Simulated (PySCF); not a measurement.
**Run report: AlBNH3Cl2O2, geometry relaxation**

The run: geometry relaxation of AlBNH3Cl2O2. Method and program: PBE0-D3(BJ)/def2-SVP geometry optimisation, gas phase (PySCF 2.14.0).

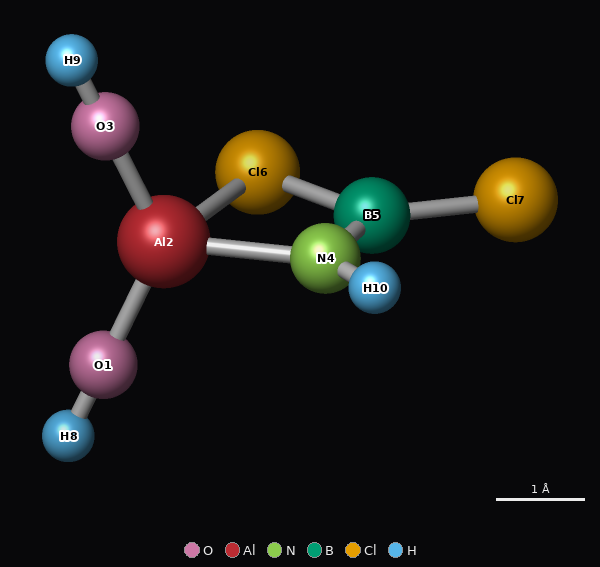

**Figure 1.** The starting structure (ball-and-stick view, seen at a tilt; atoms are numbered from 1 in the order of the input). Sticks mark near contacts.

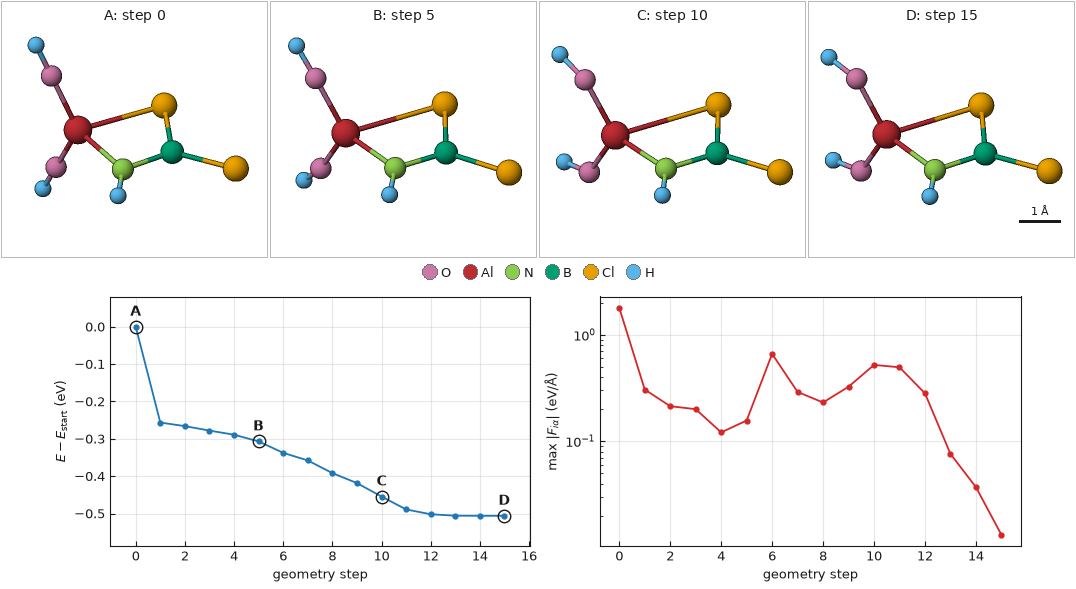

**Figure 2.** Frames of the relaxation (ball-and-stick view, seen at a tilt) above the curves, on which the letters mark them (steps are counted from 0).

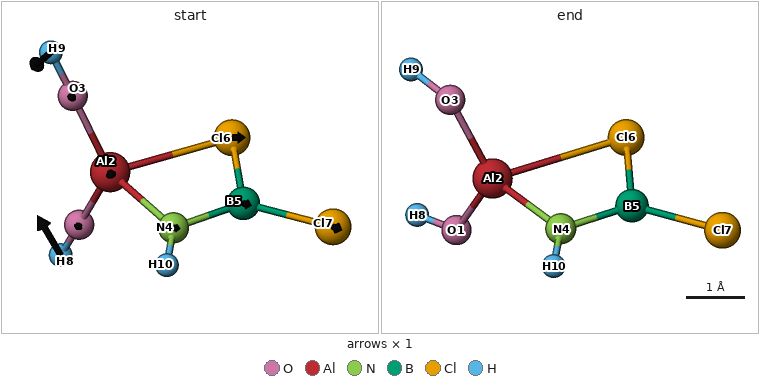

**Figure 3.** Before (left) and after (right) the relaxation, at one scale (ball-and-stick view, seen at a tilt). The black arrows give the displacements, at true length. The atom that moves furthest after the best rigid fit is H8 (0.83 Å). By element the largest moves are H 0.83 Å, Cl 0.25 Å, Al 0.17 Å, B 0.17 Å, O 0.14 Å, N 0.13 Å. Among the contacts that change: Al2–Cl6 2.293 → 2.547 Å, Al2–O3 1.638 → 1.701 Å, Al2–N4 1.902 → 1.840 Å, B5–Cl6 1.785 → 1.846 Å. Among the angles that change: Al2–O1–H8 179.1° → 127.2°, Al2–N4–B5 99.3° → 106.2°, O1–Al2–O3 130.1° → 124.6°. The energy falls by 0.506 eV in 15 geometry steps. The largest force component goes from 1.8 to 0.013 eV/Å. (Atoms are counted from 1 in the order of the input.)

The input and output of the run follow.

The input
```
{"job": {"xc": "PBE0", "basis": "def2-SVP", "d3": "d3bj", "grid": 2, "kind": "geom"}, "charge": 0, "multiplicity": 1}
O     -0.068091    -1.954885    -0.847110
Al    -0.538449    -0.428869    -0.484052
O     -1.875645     0.398970    -0.940635
N      0.170666     0.177873     1.172955
B      1.200754     0.944869     0.705022
Cl     1.231091     0.902074    -1.079202
Cl     2.367284     1.863407     1.565552
H      0.190123    -2.838154    -1.049984
H     -2.650480     0.870517    -1.196385
H     -0.027253     0.064198     2.153839
```

The first line tells a small driver script what to run in PySCF; the rest is the geometry in Å.

Launched with:
```bash
OMP_NUM_THREADS=1 python <driver script> task.json out
```

The program's output
```
step   0  E = -1393.75576152  max force = 0.034885
step   1  E = -1393.76518340  max force = 0.005954
step   2  E = -1393.76553674  max force = 0.004148
step   3  E = -1393.76597485  max force = 0.003891
step   4  E = -1393.76638147  max force = 0.002355
step   5  E = -1393.76704165  max force = 0.003041
step   6  E = -1393.76816479  max force = 0.012875
step   7  E = -1393.76891259  max force = 0.005645
step   8  E = -1393.77015592  max force = 0.004498
step   9  E = -1393.77113867  max force = 0.006321
step  10  E = -1393.77246178  max force = 0.010140
step  11  E = -1393.77373053  max force = 0.009637
step  12  E = -1393.77420662  max force = 0.005479
step  13  E = -1393.77434540  max force = 0.001479
step  14  E = -1393.77435759  max force = 0.000720
step  15  E = -1393.77436006  max force = 0.000256
optimisation converged
```

Trajectory as extended XYZ (Å, eV, eV/Å), 16 frames, from step=0 to step=15
```
10
Properties=species:S:1:pos:R:3:forces:R:3 step=0 energy=-37926.02604
O    -0.0681   -1.9549   -0.8471   -0.0029  -0.7624  -0.3472
Al   -0.5384   -0.4289   -0.4840    0.0372   0.0923   1.5901
O    -1.8757    0.3990   -0.9406   -0.7067   0.1917  -0.3696
N     0.1707    0.1779    1.1730   -0.0404  -0.0516  -0.7722
B     1.2007    0.9449    0.7050   -0.9081  -0.6428   1.3206
Cl    1.2311    0.9021   -1.0792    0.9899   0.6862  -1.7938
Cl    2.3673    1.8634    1.5655    0.8101   0.6312   0.3998
H     0.1901   -2.8382   -1.0500   -0.0343  -0.1246  -0.0902
H    -2.6505    0.8705   -1.1964   -0.1206  -0.0049  -0.0922
H    -0.0272    0.0642    2.1538   -0.0243  -0.0152   0.1549
10
Properties=species:S:1:pos:R:3:forces:R:3 step=1 energy=-37926.28243
O    -0.1493   -1.9748   -0.8665    0.0034  -0.0054   0.0861
Al   -0.5300   -0.4200   -0.4185   -0.1645  -0.1309   0.0909
O    -1.9116    0.3332   -0.9531   -0.0258   0.0120   0.0670
N     0.2114    0.2076    1.1758   -0.0442  -0.0316   0.0584
B     1.2536    0.9848    0.7718    0.1051   0.0742  -0.1560
Cl    1.3252    0.9694   -1.0999    0.3062   0.2305   0.0439
Cl    2.4514    1.9274    1.6394   -0.1207  -0.0969  -0.0986
H     0.0512   -2.8574   -1.1353   -0.0182  -0.0118  -0.0457
H    -2.6978    0.7485   -1.2706   -0.0136  -0.0163  -0.0458
H    -0.0039    0.0814    2.1567   -0.0277  -0.0238  -0.0002
10
Properties=species:S:1:pos:R:3:forces:R:3 step=2 energy=-37926.29204
O    -0.1528   -1.9739   -0.8601    0.0355  -0.0153   0.0799
Al   -0.5263   -0.4161   -0.4163   -0.2133  -0.1540   0.0716
O    -1.9129    0.3297   -0.9498   -0.0108   0.0366   0.0652
N     0.2116    0.2091    1.1775    0.0016   0.0007  -0.0985
B     1.2539    0.9847    0.7651    0.0499   0.0328  -0.0695
Cl    1.3474    0.9856   -1.0999    0.1572   0.1195   0.0593
Cl    2.4468    1.9210    1.6349   -0.0024  -0.0020   0.0076
H     0.0392   -2.8569   -1.1352   -0.0188   0.0101  -0.0469
H    -2.7015    0.7357   -1.2745    0.0065  -0.0216  -0.0455
H    -0.0050    0.0813    2.1581   -0.0054  -0.0068  -0.0232
10
Properties=species:S:1:pos:R:3:forces:R:3 step=3 energy=-37926.30396
O    -0.1613   -1.9802   -0.8429    0.0617  -0.0151   0.0815
Al   -0.5323   -0.4185   -0.4107   -0.2001  -0.1298  -0.0167
O    -1.9237    0.3221   -0.9412    0.0169   0.0534   0.0749
N     0.2172    0.2167    1.1632    0.0529   0.0465  -0.0415
B     1.2654    0.9932    0.7597   -0.0633  -0.0557  -0.0928
Cl    1.3820    1.0109   -1.0928    0.0446   0.0325  -0.0204
Cl    2.4483    1.9173    1.6457    0.0924   0.0746   0.1127
H     0.0187   -2.8601   -1.1366   -0.0231   0.0286  -0.0577
H    -2.7118    0.7124   -1.2868    0.0241  -0.0302  -0.0534
H    -0.0023    0.0862    2.1422   -0.0062  -0.0048   0.0135
10
Properties=species:S:1:pos:R:3:forces:R:3 step=4 energy=-37926.31503
O    -0.1710   -1.9898   -0.8177    0.0836  -0.0194   0.1097
Al   -0.5480   -0.4278   -0.3938   -0.1186  -0.0735  -0.0830
O    -1.9373    0.3132   -0.9280    0.0204   0.0780   0.1034
N     0.2251    0.2286    1.1528    0.0467   0.0434   0.0043
B     1.2788    1.0031    0.7508   -0.1006  -0.0798  -0.0600
Cl    1.4137    1.0324   -1.0893   -0.0265  -0.0228  -0.0576
Cl    2.4536    1.9166    1.6601    0.0977   0.0787   0.1211
H    -0.0051   -2.8581   -1.1519   -0.0312   0.0253  -0.0762
H    -2.7160    0.6822   -1.3159    0.0206  -0.0367  -0.0694
H     0.0066    0.0996    2.1326    0.0078   0.0069   0.0075
10
Properties=species:S:1:pos:R:3:forces:R:3 step=5 energy=-37926.33299
O    -0.1835   -2.0100   -0.7617    0.1238  -0.0749   0.1564
Al   -0.5818   -0.4491   -0.3549    0.0335   0.0247  -0.1502
O    -1.9615    0.3029   -0.8952   -0.0271   0.1413   0.1430
N     0.2378    0.2501    1.1381    0.0020   0.0074   0.0300
B     1.2986    1.0181    0.7297   -0.0880  -0.0605   0.0674
Cl    1.4618    1.0604   -1.0905   -0.0732  -0.0602  -0.0994
Cl    2.4598    1.9165    1.6819    0.0534   0.0431   0.0570
H    -0.0500   -2.8421   -1.1904   -0.0603   0.0148  -0.1116
H    -2.7082    0.6234   -1.3784    0.0068  -0.0616  -0.0996
H     0.0272    0.1297    2.1212    0.0291   0.0258   0.0069
10
Properties=species:S:1:pos:R:3:forces:R:3 step=6 energy=-37926.36356
O    -0.2235   -2.0719   -0.5879    0.2631  -0.4157   0.0896
Al   -0.6795   -0.5108   -0.2342    0.4266   0.3193  -0.0429
O    -2.0342    0.2766   -0.7889   -0.3148   0.3737   0.0518
N     0.2706    0.3036    1.0855   -0.0370  -0.0200   0.1152
B     1.3511    1.0537    0.6584   -0.1573  -0.0611   0.6621
Cl    1.6063    1.1331   -1.1032   -0.0136  -0.0364  -0.3865
Cl    2.4585    1.9125    1.7345   -0.0048  -0.0133  -0.1327
H    -0.2380   -2.6963   -1.3018   -0.1323  -0.1287  -0.1951
H    -2.6003    0.3835   -1.5419   -0.1247  -0.1054  -0.1846
H     0.0893    0.2160    2.0792    0.0947   0.0875   0.0232
10
Properties=species:S:1:pos:R:3:forces:R:3 step=7 energy=-37926.38390
O    -0.2154   -2.0624   -0.6387    0.2199  -0.1955   0.1586
Al   -0.6493   -0.4932   -0.2622    0.2603   0.1597  -0.1800
O    -2.0159    0.2853   -0.8201   -0.1359   0.2865   0.1344
N     0.2664    0.2938    1.1142   -0.0999  -0.0831  -0.0025
B     1.3409    1.0482    0.6930   -0.0194   0.0100   0.2903
Cl    1.5740    1.1148   -1.0942   -0.0881  -0.0733  -0.1009
Cl    2.4670    1.9233    1.7314   -0.0485  -0.0418  -0.1125
H    -0.2152   -2.7412   -1.3034   -0.1304   0.0275  -0.1051
H    -2.6335    0.4277   -1.5270    0.0014  -0.1322  -0.0940
H     0.0813    0.2037    2.1067    0.0406   0.0421   0.0118
10
Properties=species:S:1:pos:R:3:forces:R:3 step=8 energy=-37926.41774
O    -0.2247   -2.0887   -0.6184    0.1448  -0.0037   0.0689
Al   -0.6554   -0.5000   -0.2409    0.2313   0.1029  -0.1816
O    -2.0310    0.2893   -0.8085   -0.0002   0.1918   0.0762
N     0.2747    0.3033    1.1221   -0.1301  -0.1244  -0.0731
B     1.3535    1.0572    0.7094    0.1102   0.0890   0.0518
Cl    1.6220    1.1337   -1.0828   -0.1753  -0.1208   0.1532
Cl    2.4690    1.9338    1.7634   -0.1114  -0.0904  -0.1496
H    -0.3312   -2.6672   -1.3711   -0.1107   0.0905   0.0312
H    -2.5756    0.3089   -1.5916    0.0556  -0.1356   0.0235
H     0.0991    0.2298    2.1181   -0.0141   0.0008  -0.0004
10
Properties=species:S:1:pos:R:3:forces:R:3 step=9 energy=-37926.44448
O    -0.2124   -2.0984   -0.6287   -0.0051   0.2465  -0.0502
Al   -0.6331   -0.4898   -0.2527    0.1282   0.0244  -0.1059
O    -2.0192    0.3187   -0.8133    0.1774  -0.0015  -0.0101
N     0.2678    0.2924    1.1367   -0.0076  -0.0321   0.0115
B     1.3495    1.0520    0.7461    0.1783   0.1135  -0.2567
Cl    1.6484    1.1376   -1.0557   -0.2901  -0.1917   0.3251
Cl    2.4576    1.9364    1.7914   -0.0899  -0.0690  -0.0431
H    -0.4406   -2.5806   -1.4251   -0.0353   0.0190   0.0925
H    -2.5034    0.2064   -1.6314    0.0123  -0.0626   0.0675
H     0.0856    0.2252    2.1325   -0.0683  -0.0464  -0.0305
10
Properties=species:S:1:pos:R:3:forces:R:3 step=10 energy=-37926.48048
O    -0.1749   -2.0643   -0.6954    0.0101   0.3065   0.0426
Al   -0.5661   -0.4479   -0.3044   -0.1443  -0.1534  -0.2800
O    -1.9622    0.3680   -0.8465    0.2445  -0.0337   0.0587
N     0.2490    0.2606    1.1733    0.1252   0.0768   0.1238
B     1.3251    1.0307    0.8047    0.1428   0.0624  -0.5214
Cl    1.6005    1.0991   -1.0230   -0.3480  -0.2337   0.3616
Cl    2.4469    1.9362    1.7924    0.0103   0.0175   0.1456
H    -0.4503   -2.5961   -1.4432   -0.0224   0.1070   0.0711
H    -2.5085    0.2336   -1.6208    0.0823  -0.0684   0.0555
H     0.0409    0.1801    2.1626   -0.1005  -0.0810  -0.0575
10
Properties=species:S:1:pos:R:3:forces:R:3 step=11 energy=-37926.51501
O    -0.1210   -2.0014   -0.7852    0.0299   0.1688   0.0587
Al   -0.4744   -0.3852   -0.3638   -0.3382  -0.2158  -0.2012
O    -1.8723    0.4445   -0.8900    0.1549  -0.0452   0.0356
N     0.2231    0.2130    1.2245    0.2542   0.2009   0.1957
B     1.2929    0.9956    0.8829   -0.0966  -0.1259  -0.4955
Cl    1.5154    1.0257   -0.9736   -0.1359  -0.0938   0.1605
Cl    2.4281    1.9245    1.8042    0.1640   0.1412   0.2869
H    -0.5119   -2.5278   -1.4820    0.0069   0.0533   0.0041
H    -2.4479    0.2059   -1.6163    0.0417  -0.0082   0.0034
H    -0.0316    0.1053    2.1990   -0.0807  -0.0754  -0.0482
10
Properties=species:S:1:pos:R:3:forces:R:3 step=12 energy=-37926.52796
O    -0.1319   -2.0066   -0.7620    0.0409   0.0430   0.0340
Al   -0.5054   -0.4007   -0.3452   -0.0868  -0.0246  -0.0540
O    -1.8910    0.4294   -0.8825    0.0555   0.0096   0.0172
N     0.2326    0.2280    1.2168    0.1006   0.0828   0.0771
B     1.3041    1.0025    0.8583   -0.0384  -0.0580  -0.2818
Cl    1.5169    1.0327   -0.9852   -0.1104  -0.0762   0.1187
Cl    2.4411    1.9196    1.8063    0.0686   0.0567   0.1315
H    -0.4974   -2.5294   -1.4743   -0.0064   0.0172  -0.0134
H    -2.4515    0.2060   -1.6246    0.0131  -0.0126  -0.0091
H    -0.0171    0.1184    2.1922   -0.0366  -0.0379  -0.0202
10
Properties=species:S:1:pos:R:3:forces:R:3 step=13 energy=-37926.53174
O    -0.1250   -1.9950   -0.7607    0.0202  -0.0760  -0.0012
Al   -0.5122   -0.3973   -0.3403    0.0314   0.0668   0.0645
O    -1.8867    0.4393   -0.8859   -0.0444   0.0214  -0.0143
N     0.2328    0.2302    1.2236   -0.0267  -0.0065  -0.0067
B     1.3043    0.9969    0.8517   -0.0071  -0.0126  -0.0148
Cl    1.4902    1.0170   -0.9863    0.0166   0.0095  -0.0042
Cl    2.4517    1.9059    1.8066    0.0056   0.0008   0.0010
H    -0.4937   -2.5128   -1.4749   -0.0018  -0.0081  -0.0171
H    -2.4393    0.2040   -1.6303   -0.0083   0.0031  -0.0109
H    -0.0218    0.1119    2.1963    0.0144   0.0018   0.0035
10
Properties=species:S:1:pos:R:3:forces:R:3 step=14 energy=-37926.53207
O    -0.1281   -1.9986   -0.7544    0.0010  -0.0273   0.0003
Al   -0.5177   -0.3988   -0.3353    0.0215   0.0370   0.0202
O    -1.8931    0.4371   -0.8836   -0.0145  -0.0003  -0.0098
N     0.2334    0.2337    1.2219   -0.0235  -0.0065  -0.0047
B     1.3064    0.9972    0.8467    0.0113   0.0026  -0.0072
Cl    1.4940    1.0204   -0.9896   -0.0077  -0.0074   0.0072
Cl    2.4564    1.9018    1.8039    0.0000  -0.0030  -0.0028
H    -0.4937   -2.5125   -1.4736    0.0028   0.0000  -0.0042
H    -2.4409    0.2027   -1.6322   -0.0019   0.0044  -0.0005
H    -0.0164    0.1170    2.1960    0.0111   0.0005   0.0015
10
Properties=species:S:1:pos:R:3:forces:R:3 step=15 energy=-37926.53214
O    -0.1297   -1.9983   -0.7519   -0.0034  -0.0029   0.0094
Al   -0.5196   -0.3973   -0.3333    0.0008   0.0090  -0.0117
O    -1.8958    0.4376   -0.8832    0.0010  -0.0052   0.0006
N     0.2333    0.2355    1.2223   -0.0132  -0.0002  -0.0024
B     1.3078    0.9959    0.8444    0.0110   0.0040   0.0018
Cl    1.4916    1.0192   -0.9918   -0.0066  -0.0064   0.0039
Cl    2.4629    1.8963    1.7997   -0.0019  -0.0040  -0.0044
H    -0.4926   -2.5133   -1.4716    0.0011   0.0057  -0.0016
H    -2.4444    0.2054   -1.6320    0.0036   0.0009   0.0027
H    -0.0131    0.1190    2.1972    0.0074  -0.0008   0.0017
```

Summary

| quantity | value |
| --- | --- |
| outcome | converged |
| total energy | −1393.774360 hartree |
| dipole moment | 2.03 D |
| point group | Cs |
| hardware | 1 CPU thread, shared host |
| wall time | 2 min |
| peak memory | 0.66 GiB |

Hardware: one thread of Arm Neoverse V2. The machine was shared with other jobs.
